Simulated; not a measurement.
# Single-point calculation of Sn$_{2}$ (charge +1)

System: Sn$_{2}$, charge +1, multiplicity 4.
Method: UKS PBE-D4/def2-SVP.

The geometry comes from this level: PBE0-D4/def2-TZVPP.

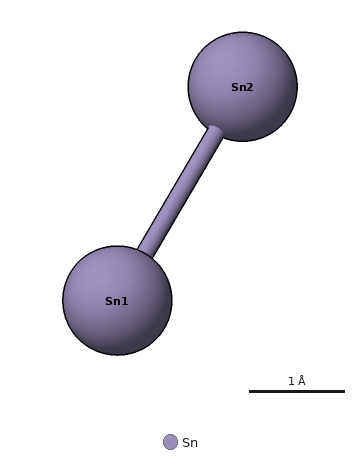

Fig. 1: The structure as given in the input (ball-and-stick view, seen at an oblique angle; atoms are numbered from 1 in the order of the input). Sticks mark near contacts.

### The input
```yaml
crystal:
  periodic: [false, false, false]
  atoms:
    - { symbol: Sn, position_ang: [0.0, 0.0, -0.04671043] }
    - { symbol: Sn, position_ang: [0.0, 0.0, 2.73094043] }
magnetization:
  spin_polarized: true
  initial_magnetization: 3
total_charge: 1
basis:
  gaussian: { orbitals: def2-SVP }
hamiltonian:
  xc: pbe
  dispersion: d4
```

Launched with:
```bash
dft run input.yaml --threads 2 --pin off --max-ram 5120MiB --backend cpu --events-out ev --progress --plain --runs-dir out
```

### The program's output
```
Engine: dft, x86_64-unknown-linux-gnu
Functional definition: PBE
  parameter kappa = 0.804
  parameter beta = 0.06672455060314922
  exchange = pbe_x(kappa = kappa, mu = beta*pi^2/3)
  correlation = pbe_c(beta = beta)
582 factors; their error is unknown
mean field evaluation 1: about -11654.8512 eV, gradient 8.2e0 eV
mean field evaluation 2: about -11654.8832 eV, gradient 8.8e0 eV
mean field evaluation 4: about -11655.4940 eV, gradient 1.4e-1 eV
mean field evaluation 8: about -11655.4901 eV, gradient 2.2e-3 eV
mean field evaluation 16: about -11653.4839 eV, gradient 2.3e0 eV
mean field -11655.49011609 eV, -428.3313613913 hartree, gradient 9.9e-6 eV, S^2 3.750981; 0 other end points of the search recorded, 0 dependent functions left out
reference -11655.49014947 eV, -428.3313626181 hartree; 23, 20 occupied and 29, 32 virtual orbitals, 582 factors
Total energy: -11655.54632113 eV, -428.3334268885 hartree
```

### Summary

- outcome: converged
- total energy: −11655.5463 eV
- mean-field energy: −11655.4901 eV
- ⟨S²⟩: 3.751
- SCF solution under orbital rotations: stable
- hardware: 2 threads of Intel Xeon (Sapphire Rapids), 64 GiB of memory available, shared host
- wall time: 0.52 s (CPU time 0.91 s)
- peak memory: 0.13 GiB
